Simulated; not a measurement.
## Run report: SiHCl2, single-point calculation

- system: SiHCl2, multiplicity 2
- method: PBE0/def2-TZVP, UKS, dispersion D4

The geometry was optimised with PBE0/def2-SVP.

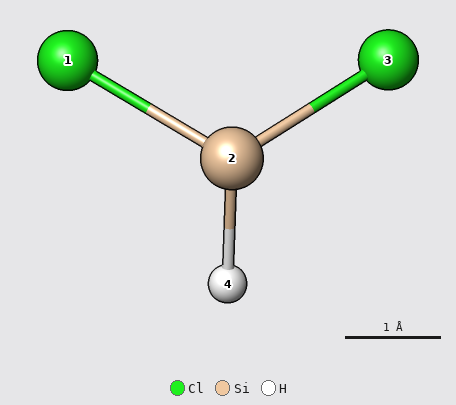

*The structure (ball-and-stick view, seen on its broad side; atoms are numbered from 1 in the order of the input).*

Bond lengths as drawn: Cl–Si 2.06 Å and H–Si 1.50 Å.

**Input**
```yaml
basis:
  gaussian: {orbitals: def2-TZVP}
crystal:
  periodic: [false, false, false]
  atoms:
    - {symbol: Cl, position_ang: [-1.043752, -0.399287, 1.628522]}
    - {symbol: Si, position_ang: [0.145622, -0.065814, -0.024985]}
    - {symbol: Cl, position_ang: [-0.804030, 1.210197, -1.340225]}
    - {symbol: H, position_ang: [0.355660, -1.375595, -0.718112]}
hamiltonian: {xc: {name: PBE0}, dispersion: d4}
magnetization: {spin_polarized: true, initial_magnetization: 1}
```

Machine: 1 thread of Arm Neoverse V2, 112 GiB of memory available, shared host.

Launched with:
```bash
dft run in.yaml --threads 1 --pin off --max-ram 3480MiB --events-out events.jsonl --progress --plain --runs-dir runs
```

**Log**
```
Functional definition: PBE0
  name "PBE0"
  parameter a = 0.25
  parameter kappa = 0.804
  parameter beta = 0.06672455060314922
  exchange = (1 - a)*pbe_x(kappa = kappa, mu = beta*pi^2/3) + a*exact_x
  correlation = pbe_c(beta = beta)
848 factors; their error is unknown
mean field evaluation 1: about -32929.4604 eV, gradient 9.3e0 eV
mean field evaluation 2: about -32929.7163 eV, gradient 7.8e0 eV
mean field evaluation 4: about -32929.9582 eV, gradient 6.7e-1 eV
mean field evaluation 8: about -32930.0699 eV, gradient 9.3e-2 eV
mean field evaluation 16: about -32930.0699 eV, gradient 8.4e-5 eV
mean field -32930.06994634 eV, -1210.1577497248 hartree, gradient 8.4e-5 eV, S^2 0.752484; 0 other end points of the search recorded, 0 dependent functions left out
reference -32930.06997307 eV, -1210.1577507073 hartree; 25, 24 occupied and 92, 93 virtual orbitals, 848 factors
Total energy: -32930.16535482 eV, -1210.1612559218 hartree
```

**Summary**

| quantity | value |
| --- | --- |
| outcome | converged |
| total energy | −1210.161256 hartree |
| SCF energy | −1210.157751 hartree |
| dispersion energy | −0.003505 hartree |
| basis functions | 117 |
| ⟨S²⟩ | 0.752 |
| SCF solution under orbital rotations | stable |
| wall time | 4.5 s |
| peak memory | 0.27 GiB |
